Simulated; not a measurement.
# Saddle-point search of BH2O2F3 (part 2 of 2)

BH2O2F3; RKS PBE-D4/STO-3G. The run did not end well.

Geometry of the input (Å):
```
B  -0.7251  -0.1877  -0.3644
F  0.3078  -0.1881  -1.6587
F  -0.8417  -1.3703  -0.0575
F  -1.8434  0.5470  -0.7238
H  0.6711  0.3591  -0.9256
O  0.2977  0.5831  0.3077
O  1.0773  -0.1065  1.2681
H  0.9957  0.3196  2.0940
```

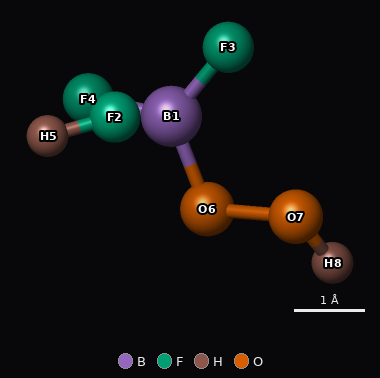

Figure 1. The geometry at step 21 of the log (ball-and-stick view, seen at a tilt; atoms are numbered from 1 in the order of the input).

**Output, continued**
```
    - { symbol: O, position_ang: [0.71491465, -0.39925288, 2.08988377] }
    - { symbol: H, position_ang: [0.78867557, 0.07348104, 3.02484873] }
  mode_guess:
    - [-0.05759428, 0.05225593, 0.19959367]
    - [-0.01052990, 0.07746691, -0.68709721]
    - [0.10446741, 0.16315863, 0.05163271]
    - [0.04027003, 0.09892789, 0.13954663]
    - [0.12329366, -0.23789855, -0.31891735]
    - [-0.25004281, -0.08626275, 0.32249632]
    - [-0.04779774, -0.02096157, 0.14541660]
    - [0.09793363, -0.04668650, 0.14732864]
  order_check: true
```

**Trajectory as extended XYZ (Å, eV, eV/Å), 26 of the 40 frames kept, from step=1 to step=40**
```
8
Properties=species:S:1:pos:R:3:forces:R:3 step=1 energy=-12757.39071
B    -0.7251   -0.1877   -0.3644   -3.7904   4.3712  -2.9054
F     0.3078   -0.1881   -1.6587   -1.7435  -1.7499  -3.6431
F    -0.8417   -1.3703   -0.0575   -1.2539  -8.1064   2.3593
F    -1.8434    0.5470   -0.7238    0.9322  -0.1844   0.2192
H     0.6711    0.3591   -0.9256    3.9558   2.6530   2.0498
O     0.2977    0.5831    0.3077    0.4532   5.1526   1.1699
O     1.0773   -0.1065    1.2681    3.0404  -6.4133  -4.9000
H     0.9957    0.3196    2.0940   -1.5938   4.2773   5.6505
8
Properties=species:S:1:pos:R:3:forces:R:3 step=3 energy=-12758.90487
B    -0.7916   -0.1681   -0.3090   -0.0554  -0.1056  -1.3920
F     0.3280   -0.2174   -1.7465   -0.9037   0.2046   0.5816
F    -0.8583   -1.4511   -0.0395   -0.4383  -1.5582   0.7473
F    -1.8371    0.5532   -0.7315   -0.3870   0.2272  -0.0356
H     0.7407    0.3921   -1.0034    1.1599   0.6474   0.4224
O     0.2632    0.6806    0.3705    0.7997   0.6912  -0.0319
O     1.1070   -0.1825    1.2467   -0.0927  -0.0991   0.0158
H     0.9875    0.3494    2.1524   -0.0826  -0.0076  -0.3076
8
Properties=species:S:1:pos:R:3:forces:R:3 step=4 energy=-12758.82702
B    -0.8003   -0.1553   -0.2712    0.1035  -1.1120  -1.1418
F     0.3447   -0.2271   -1.7712   -0.8263   0.3084   0.8282
F    -0.8637   -1.4726   -0.0351   -0.2993  -0.0945   0.4582
F    -1.8363    0.5553   -0.7362   -0.2832   0.1334   0.0216
H     0.7608    0.4018   -1.0611    0.8727   0.4791   0.3522
O     0.2433    0.6959    0.4026    0.5774   0.3588  -0.2857
O     1.0981   -0.1835    1.2526   -0.0816  -0.1051  -0.0842
H     0.9928    0.3417    2.1594   -0.0631   0.0319  -0.1486
8
Properties=species:S:1:pos:R:3:forces:R:3 step=6 energy=-12758.63977
B    -0.7742   -0.1744   -0.2225    0.6276   0.2345  -0.1089
F     0.3210   -0.2409   -1.8320   -0.0415   0.7436   1.0433
F    -0.8813   -1.4790    0.0776    0.0169   0.0533  -0.0583
F    -1.8014    0.5348   -0.7256   -0.1949  -0.0259  -0.1704
H     0.8652    0.5354   -1.4214   -0.3166  -0.6303   0.0335
O     0.2190    0.7039    0.4910   -0.0392  -0.5526  -0.4516
O     1.0327   -0.2286    1.3323   -0.0372   0.2407  -0.0687
H     0.9585    0.3049    2.2405   -0.0150  -0.0634  -0.2190
8
Properties=species:S:1:pos:R:3:forces:R:3 step=7 energy=-12758.56568
B    -0.7634   -0.1594   -0.2034    0.5173   0.2969   0.1273
F     0.2996   -0.2483   -1.8384    0.1050   0.5832   0.6727
F    -0.8617   -1.4664    0.0889    0.0002  -0.1096  -0.1208
F    -1.7954    0.5267   -0.7406    0.0034  -0.0009  -0.0793
H     0.8943    0.5528   -1.6185   -0.3701  -0.5678   0.0685
O     0.1877    0.7025    0.5541   -0.1850  -0.1705  -0.1690
O     1.0124   -0.2217    1.3847    0.1614  -0.3086  -0.3351
H     0.9660    0.2700    2.3131   -0.2321   0.2773  -0.1643
8
Properties=species:S:1:pos:R:3:forces:R:3 step=9 energy=-12758.54589
B    -0.7774   -0.1418   -0.1579    0.4589   0.0661  -0.2528
F     0.3224   -0.2648   -1.8109   -0.0482   0.2691   0.4173
F    -0.8503   -1.4639    0.0692   -0.0518  -0.1082  -0.0059
F    -1.7867    0.5325   -0.7480   -0.0768   0.0605  -0.0176
H     0.9141    0.5508   -1.7331   -0.2057  -0.2552   0.1563
O     0.1276    0.7083    0.6219   -0.0397  -0.0449  -0.0183
O     1.0129   -0.2205    1.3810    0.0925  -0.1328  -0.1915
H     0.9768    0.2556    2.3175   -0.1292   0.1455  -0.0875
8
Properties=species:S:1:pos:R:3:forces:R:3 step=10 energy=-12758.52726
B    -0.7744   -0.1350   -0.1393    0.3610   0.0360  -0.3389
F     0.3343   -0.2697   -1.8016   -0.2724  -0.1007   0.3833
F    -0.8424   -1.4627    0.0653   -0.0304  -0.0390   0.0006
F    -1.7737    0.5379   -0.7467   -0.1254   0.0754  -0.0193
H     0.9129    0.5474   -1.7913    0.0313   0.1157   0.1797
O     0.1029    0.7123    0.6653   -0.0309  -0.1751  -0.2619
O     1.0136   -0.2289    1.3777   -0.0108   0.1918   0.0814
H     0.9662    0.2549    2.3106    0.0776  -0.1040  -0.0250
8
Properties=species:S:1:pos:R:3:forces:R:3 step=12 energy=-12758.49142
B    -0.7691   -0.1250   -0.1253    0.2486   0.0060  -0.3437
F     0.3533   -0.2867   -1.7829   -0.1460  -0.0348   0.3286
F    -0.8295   -1.4582    0.0501   -0.0338  -0.0330  -0.0001
F    -1.7553    0.5506   -0.7531   -0.1056   0.0639  -0.0033
H     0.8964    0.5472   -1.9115   -0.0750   0.0521   0.2060
O     0.0626    0.7127    0.7262    0.0511  -0.1359  -0.2851
O     1.0088   -0.2243    1.3962   -0.0248   0.2017   0.1419
H     0.9723    0.2399    2.3401    0.0856  -0.1199  -0.0443
8
Properties=species:S:1:pos:R:3:forces:R:3 step=13 energy=-12758.47114
B    -0.7725   -0.1206   -0.1236    0.2878  -0.0671  -0.3023
F     0.3667   -0.2953   -1.7822   -0.0902   0.0668   0.3106
F    -0.8267   -1.4552    0.0408   -0.0498  -0.0593  -0.0090
F    -1.7534    0.5554   -0.7600   -0.0593   0.0633   0.0047
H     0.8854    0.5468   -1.9673   -0.1518  -0.0394   0.2361
O     0.0447    0.7113    0.7436    0.1272   0.0181  -0.0342
O     1.0031   -0.2113    1.4162    0.0640  -0.1113  -0.1359
H     0.9921    0.2251    2.3723   -0.1280   0.1289  -0.0700
8
Properties=species:S:1:pos:R:3:forces:R:3 step=15 energy=-12758.43380
B    -0.7636   -0.1103   -0.1133    0.2434  -0.0851  -0.2734
F     0.4027   -0.3077   -1.7630   -0.0618   0.0458   0.2852
F    -0.8124   -1.4486    0.0248   -0.0504  -0.0489  -0.0149
F    -1.7287    0.5717   -0.7676   -0.0426   0.0593   0.0066
H     0.8366    0.5412   -2.0858   -0.1718  -0.0101   0.2655
O     0.0165    0.7090    0.7961    0.1669   0.0284  -0.0673
O     0.9952   -0.2105    1.4428    0.0602  -0.1261  -0.1231
H     0.9930    0.2114    2.4057   -0.1439   0.1368  -0.0785
8
Properties=species:S:1:pos:R:3:forces:R:3 step=17 energy=-12758.39913
B    -0.7526   -0.0997   -0.1048    0.2378  -0.1049  -0.2493
F     0.4512   -0.3114   -1.7428   -0.0414   0.0467   0.2768
F    -0.7966   -1.4407    0.0077   -0.0555  -0.0488  -0.0177
F    -1.6996    0.5901   -0.7773   -0.0296   0.0584   0.0045
H     0.7657    0.5275   -2.2029   -0.1903   0.0011   0.2885
O    -0.0048    0.7050    0.8422    0.1937   0.0508  -0.0686
O     0.9849   -0.2125    1.4749    0.0656  -0.1745  -0.1487
H     0.9912    0.1979    2.4427   -0.1801   0.1713  -0.0856
8
Properties=species:S:1:pos:R:3:forces:R:3 step=18 energy=-12758.38365
B    -0.7368   -0.0941   -0.0927    0.1228   0.0273  -0.3231
F     0.4827   -0.3065   -1.7244    0.0240   0.1550   0.1958
F    -0.7825   -1.4365    0.0027   -0.0371  -0.0316   0.0019
F    -1.6704    0.6032   -0.7763   -0.0666   0.0420  -0.0067
H     0.7130    0.5154   -2.2651   -0.2308  -0.1074   0.3773
O    -0.0093    0.7035    0.8772    0.1273  -0.1526  -0.4710
O     0.9815   -0.2324    1.4793   -0.0611   0.2544   0.3353
H     0.9611    0.2037    2.4392    0.1215  -0.1872  -0.1096
8
Properties=species:S:1:pos:R:3:forces:R:3 step=20 energy=-12758.35635
B    -0.7212   -0.0830   -0.0842    0.1241   0.0354  -0.3349
F     0.5461   -0.2820   -1.7057    0.0177   0.2234   0.1284
F    -0.7618   -1.4269   -0.0154   -0.0404  -0.0323   0.0041
F    -1.6328    0.6239   -0.7867   -0.0749   0.0399  -0.0154
H     0.6148    0.4754   -2.3745   -0.2240  -0.1635   0.4746
O    -0.0234    0.6981    0.9196    0.1337  -0.1715  -0.5340
O     0.9677   -0.2429    1.5132   -0.0798   0.2887   0.3995
H     0.9501    0.1937    2.4736    0.1436  -0.2201  -0.1223
8
Properties=species:S:1:pos:R:3:forces:R:3 step=21 energy=-12758.34427
B    -0.7251   -0.0771   -0.0895    0.2759  -0.1349  -0.2416
F     0.5748   -0.2662   -1.7094   -0.0325   0.0938   0.2772
F    -0.7577   -1.4213   -0.0295   -0.0650  -0.0552  -0.0235
F    -1.6294    0.6304   -0.7999   -0.0337   0.0613  -0.0012
H     0.5777    0.4503   -2.4194   -0.2060  -0.0180   0.3465
O    -0.0363    0.6944    0.9258    0.2243   0.0675  -0.0928
O     0.9575   -0.2283    1.5451    0.0544  -0.2145  -0.1488
H     0.9778    0.1741    2.5167   -0.2176   0.2002  -0.1158
8
Properties=species:S:1:pos:R:3:forces:R:3 step=23 energy=-12758.32562
B    -0.7077   -0.0646   -0.0845    0.3136  -0.1448  -0.2444
F     0.6426   -0.2054   -1.7021   -0.0595   0.1210   0.2822
F    -0.7328   -1.4094   -0.0536   -0.0654  -0.0621  -0.0356
F    -1.5896    0.6529   -0.8122   -0.0488   0.0625   0.0004
H     0.4668    0.3740   -2.5098   -0.1876  -0.0344   0.3841
O    -0.0486    0.6874    0.9641    0.2358   0.0775  -0.0988
O     0.9398   -0.2412    1.5834    0.0481  -0.2372  -0.1544
H     0.9688    0.1625    2.5545   -0.2361   0.2174  -0.1336
8
Properties=species:S:1:pos:R:3:forces:R:3 step=24 energy=-12758.31638
B    -0.6833   -0.0580   -0.0719    0.1505   0.0666  -0.3764
F     0.6778   -0.1522   -1.6937   -0.1407   0.2693  -0.0175
F    -0.7087   -1.4030   -0.0639   -0.0292  -0.0350  -0.0108
F    -1.5507    0.6695   -0.8075   -0.1193   0.0361  -0.0192
H     0.3936    0.3145   -2.5518   -0.0729  -0.1945   0.7113
O    -0.0466    0.6849    0.9988    0.1519  -0.2248  -0.6466
O     0.9318   -0.2736    1.5867   -0.1184   0.3650   0.5049
H     0.9255    0.1741    2.5431    0.1781  -0.2827  -0.1457
8
Properties=species:S:1:pos:R:3:forces:R:3 step=26 energy=-12758.29280
B    -0.6623   -0.0413   -0.0672    0.1564   0.0894  -0.3867
F     0.7215   -0.0514   -1.7172   -0.2446   0.1690  -0.0213
F    -0.6689   -1.3856   -0.1002   -0.0106  -0.0371  -0.0254
F    -1.5131    0.6964   -0.8112   -0.1528   0.0325   0.0038
H     0.2972    0.1900   -2.6104    0.0399  -0.1011   0.7488
O    -0.0589    0.6771    1.0383    0.1682  -0.2396  -0.6748
O     0.9096   -0.2914    1.6271   -0.1257   0.3672   0.5018
H     0.9143    0.1625    2.5806    0.1692  -0.2803  -0.1461
8
Properties=species:S:1:pos:R:3:forces:R:3 step=28 energy=-12758.25126
B    -0.6449   -0.0208   -0.0596    0.1362   0.0945  -0.3672
F     0.7363    0.0492   -1.7710   -0.2597   0.0373   0.0800
F    -0.6185   -1.3624   -0.1430    0.0059  -0.0314  -0.0377
F    -1.4875    0.7266   -0.8018   -0.1666   0.0229   0.0410
H     0.2363    0.0537   -2.6551    0.0809   0.0204   0.6433
O    -0.0747    0.6690    1.0802    0.1930  -0.2296  -0.6567
O     0.8859   -0.3077    1.6694   -0.1202   0.3213   0.4382
H     0.9066    0.1486    2.6208    0.1306  -0.2353  -0.1409
8
Properties=species:S:1:pos:R:3:forces:R:3 step=29 energy=-12758.22089
B    -0.6523   -0.0107   -0.0620    0.2952  -0.0831  -0.2324
F     0.7412    0.0845   -1.8112   -0.1933   0.0181   0.3052
F    -0.6038   -1.3499   -0.1656   -0.0119  -0.0599  -0.0828
F    -1.4914    0.7381   -0.8052   -0.1222   0.0423   0.0842
H     0.2270   -0.0007   -2.6768   -0.0090   0.0377   0.4039
O    -0.0916    0.6628    1.0899    0.2569   0.0627  -0.1846
O     0.8735   -0.2943    1.7040    0.0175  -0.2379  -0.1310
H     0.9367    0.1264    2.6667   -0.2332   0.2202  -0.1625
8
Properties=species:S:1:pos:R:3:forces:R:3 step=31 energy=-12757.98706
B    -0.6194    0.0301   -0.0367    0.0554  -0.3287   0.2306
F     0.6796    0.1794   -2.0255   -0.2504  -0.1236  -0.0173
F    -0.5014   -1.2980   -0.2061    0.0324   0.0244  -0.2434
F    -1.4813    0.7892   -0.7425    0.1257  -0.0321   0.1031
H     0.2263   -0.1788   -2.8621    0.1265   0.1781   0.6200
O    -0.1178    0.6496    1.1701    0.3465   0.4088   0.3234
O     0.8273   -0.2988    1.8341    0.1736  -0.8507  -0.8018
H     0.9262    0.0835    2.8085   -0.6096   0.7237  -0.2146
8
Properties=species:S:1:pos:R:3:forces:R:3 step=32 energy=-12758.02490
B    -0.6031    0.0343   -0.0020   -0.2793  -0.0054   0.1021
F     0.6642    0.1908   -2.0681   -0.0898  -0.0271   0.1869
F    -0.4740   -1.2890   -0.1972    0.0961   0.1011  -0.1638
F    -1.4620    0.7977   -0.7055    0.0936  -0.0658   0.0162
H     0.2330   -0.2035   -2.8921   -0.0049   0.0754   0.3585
O    -0.1144    0.6541    1.2122    0.3580  -0.2429  -0.4704
O     0.8265   -0.3381    1.8172   -0.1553   0.2901   0.2901
H     0.8691    0.1099    2.7752   -0.0184  -0.1254  -0.3196
8
Properties=species:S:1:pos:R:3:forces:R:3 step=34 energy=-12757.89653
B    -0.6008    0.0571    0.0784    0.0297  -0.2919  -0.1195
F     0.5881    0.2538   -2.2951   -0.5321  -0.8806  -1.0244
F    -0.3536   -1.2287   -0.2438   -0.0559   0.3885   0.0723
F    -1.4250    0.8413   -0.6334   -0.0359  -0.0290  -0.0592
H     0.2458   -0.3461   -3.0755    0.4885   0.9161   1.3092
O    -0.1194    0.6530    1.2930    0.4739  -0.5279   0.0537
O     0.7826   -0.3697    1.9306   -0.3513   0.6375   0.2483
H     0.8218    0.0956    2.8855   -0.0169  -0.2127  -0.4805
8
Properties=species:S:1:pos:R:3:forces:R:3 step=35 energy=-12757.91819
B    -0.6091    0.0609    0.0947    0.0687  -0.1809  -0.1074
F     0.5784    0.2592   -2.3594    0.0517   0.1638   0.3115
F    -0.3430   -1.2117   -0.2494   -0.0251   0.2171   0.0474
F    -1.4181    0.8487   -0.6310   -0.0148  -0.0113   0.0295
H     0.2597   -0.3643   -3.0751   -0.0968  -0.1391  -0.0643
O    -0.1354    0.6406    1.3201    0.1834  -0.1618  -0.0671
O     0.7742   -0.3657    1.9450   -0.1009   0.1098   0.0549
H     0.8328    0.0885    2.8950   -0.0662   0.0024  -0.2045
8
Properties=species:S:1:pos:R:3:forces:R:3 step=37 energy=-12757.88403
B    -0.6097    0.0727    0.1355    0.0304   0.0046  -0.0179
F     0.5617    0.2775   -2.4976   -0.0020   0.0823   0.1951
F    -0.3057   -1.1765   -0.2423    0.0252   0.0065  -0.0295
F    -1.4093    0.8669   -0.5928   -0.0084   0.0012   0.0304
H     0.2809   -0.4180   -3.1642   -0.0436  -0.0718  -0.0065
O    -0.1607    0.6272    1.3802    0.0468  -0.0098  -0.1404
O     0.7551   -0.3754    1.9892   -0.0148  -0.0654  -0.0086
H     0.8270    0.0818    2.9317   -0.0337   0.0524  -0.0225
8
Properties=species:S:1:pos:R:3:forces:R:3 step=38 energy=-12757.87965
B    -0.6083    0.0747    0.1413    0.0231   0.0039  -0.0026
F     0.5588    0.2785   -2.5185   -0.0303   0.0127   0.1256
F    -0.2994   -1.1722   -0.2398    0.0236   0.0082  -0.0388
F    -1.4090    0.8694   -0.5849   -0.0049  -0.0024   0.0185
H     0.2838   -0.4244   -3.1827   -0.0148  -0.0032   0.0560
O    -0.1624    0.6265    1.3879    0.0548  -0.0170  -0.1307
O     0.7521   -0.3776    1.9973   -0.0240  -0.0425  -0.0001
H     0.8238    0.0813    2.9392   -0.0275   0.0404  -0.0280
8
Properties=species:S:1:pos:R:3:forces:R:3 step=40 energy=-12757.84169
B    -0.5898    0.0962    0.2055   -0.0159  -0.0047  -0.0112
F     0.5120    0.2816   -2.7460   -0.0912  -0.2701  -0.1481
F    -0.2261   -1.1187   -0.2267    0.0239   0.0083  -0.0150
F    -1.3991    0.8936   -0.5073   -0.0004   0.0164  -0.0188
H     0.3169   -0.4897   -3.3730    0.0630   0.2741   0.2571
O    -0.1781    0.6191    1.4726    0.0272  -0.0399  -0.0878
O     0.7149   -0.3993    2.0899   -0.0256   0.0373   0.0395
H     0.7887    0.0735    3.0248    0.0190  -0.0215  -0.0157
```

**Outcome**

| quantity | value |
| --- | --- |
| outcome | not converged |
| hardware | 4 threads of Intel Xeon @ 2.50GHz, 180 GiB of memory available, shared host |
| wall time | 2 min (CPU time 6.5 min) |
| peak memory | 0.43 GiB |

The run did not converge: “the saddle search did not converge after 40 steps: max|allowed force component| = 2.74e-1 eV/Å (threshold 5.0e-2). At the last step the curvature along the mode is +0.065 eV/Å² (extrapolated from the last rotation, not read by a force call), not resolved as negative, so the search is still climbing. That curvature's residual is 1.21e0 eV/Å² …” Its last values aren't those of a finished run.
